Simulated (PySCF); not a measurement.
## Single-point calculation, with input and output: CH₃NO

System: CH₃NO (formaldoxime).
Method: CAM-B3LYP/def2-TZVP, RKS (PySCF 2.14.0).

A bond length was changed on purpose from its optimised value.

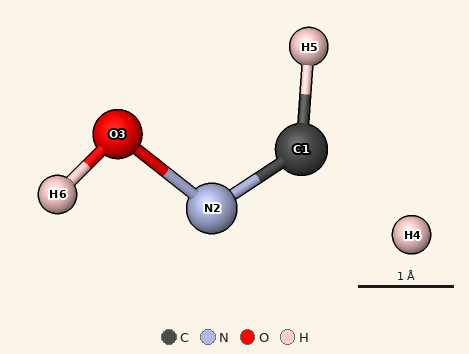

Figure 1. The structure as given in the input (ball-and-stick view, seen at a tilt; atoms are numbered from 1 in the order of the input). Sticks are drawn by distance; a stretched bond gets none, so the picture shows separate pieces.

### Key numbers

```tsv
quantity	value
outcome	converged
total energy	−169.735746 hartree
basis functions	111
HOMO	−9.36 eV
LUMO	0.26 eV
dipole moment	0.18 D
hardware	1 thread of Arm Neoverse V1, 24 GiB of memory available, shared host
wall time	30 s
peak memory	0.57 GiB
```

### Input file (run.py)
```python
from pyscf import gto, dft

molecule = gto.M(
    atom='''
C   -0.192869   0.452402  -0.301947
N    0.404631  -0.388118   0.415033
O    1.574191   0.049782   1.020383
H   -1.555160  -0.043500  -1.010430
H    0.149311   1.470442  -0.466097
H    1.890391  -0.714498   1.523863
''',
    charge=0,
    spin=0,
    verbose=3,
    max_memory=1860,
    basis='def2-tzvp',
)

myscf = dft.RKS(molecule)
myscf.xc = 'cam-b3lyp'
myscf.conv_tol = 1e-10
myscf.grids.level = 5
myscf.kernel()
if not myscf.converged:
    myscf = myscf.newton().run(myscf.mo_coeff, myscf.mo_occ)

e_final = myscf.e_tot
print('E(%s) = %.9f' % ('CAM-B3LYP', e_final))
```

Launch command:
```bash
OMP_NUM_THREADS=1 python run.py
```

### Log
```
converged SCF energy = -169.735746116171
E(CAM-B3LYP) = -169.735746116
```

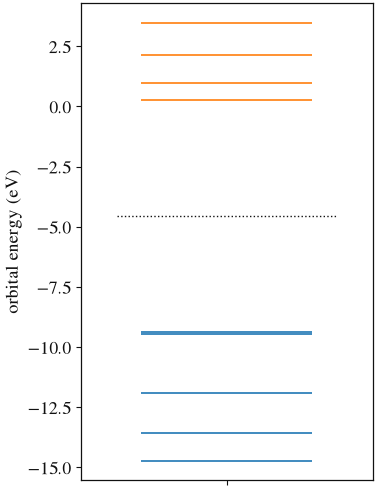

Figure 2. Orbital energies near the frontier; the dotted line parts filled from empty levels, and levels within 0.02 eV of each other stand side by side. Highest filled −9.36 eV, lowest empty 0.26 eV, 9.62 eV apart.
